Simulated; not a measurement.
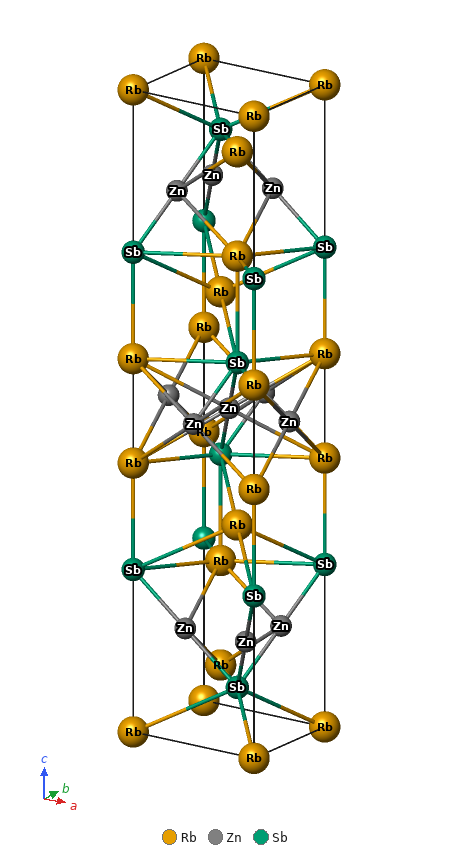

This ball-and-stick model is shown slightly off an axis. The parallelepiped is the conventional unit cell. Cell: a = 6.32 Å, b = 6.32 Å, c = 21.28 Å, α = 90.00°, β = 90.00°, γ = 120.00°.

The geometry is that of a generated cell, made by putting these elements into a known structure type (the compound may or may not exist in this form), without relaxation. The program was used for an electronic-structure calculation on it.

In words:

Answer. The solid is Rb₃Zn₃Sb₂. The space group is R-3m (No. 166); the lattice is rhombohedral (trigonal R). Counting shared atoms by their share gives 9 Rb, 9 Zn, 6 Sb, or 24 atoms.

The calculation: DFT, PAW plane waves, r2SCAN, spin-orbit, with wavefunction cutoff 500 eV, k-points about 0.22 Å⁻¹ apart, Fermi-Dirac smearing of 0.1 eV, no moments seeded, so the run stays non-magnetic, spinor wavefunctions.

Is it conducting or gapped at this level?

Answer. A metal: bands cross the Fermi level.

List the Bader charges.

Answer. Rb +0.66 to +0.71 e; Zn -0.19 e; Sb -0.73 e.

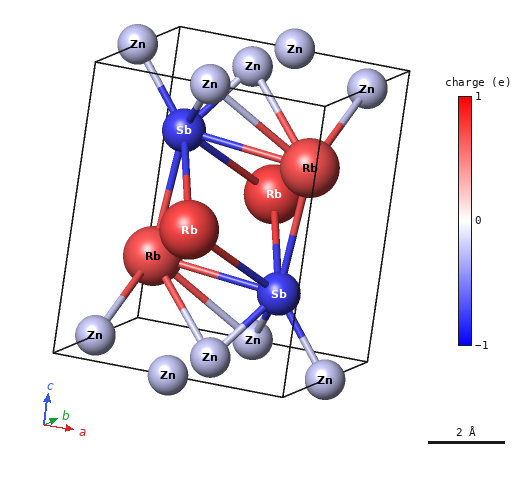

The atoms coloured by those charges. The run's cell of 8 atoms is drawn, so axes and origin can differ from the first picture.

Has the structure come to rest?

Answer. No. The largest force is 0.26 eV/Å, on Rb. The pressure is 1.4 GPa, so the cell would expand. The stress isn't hydrostatic: its largest component is 3.1 GPa.

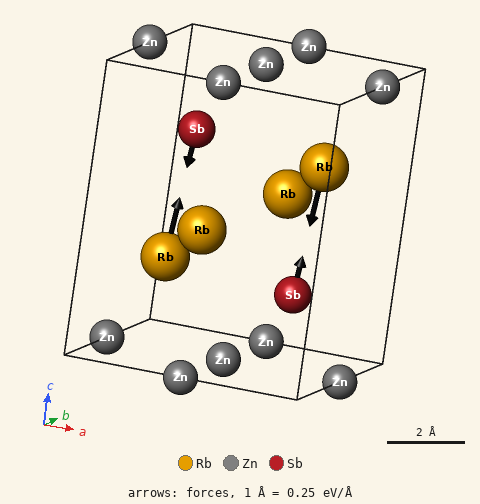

The forces as arrows. The run's cell of 8 atoms is drawn, so axes and origin can differ from the first picture.

The run behind this (8 atoms in its input) needed 4.1 min (wall time) on 4 threads (processor not recorded). The program was a development build.
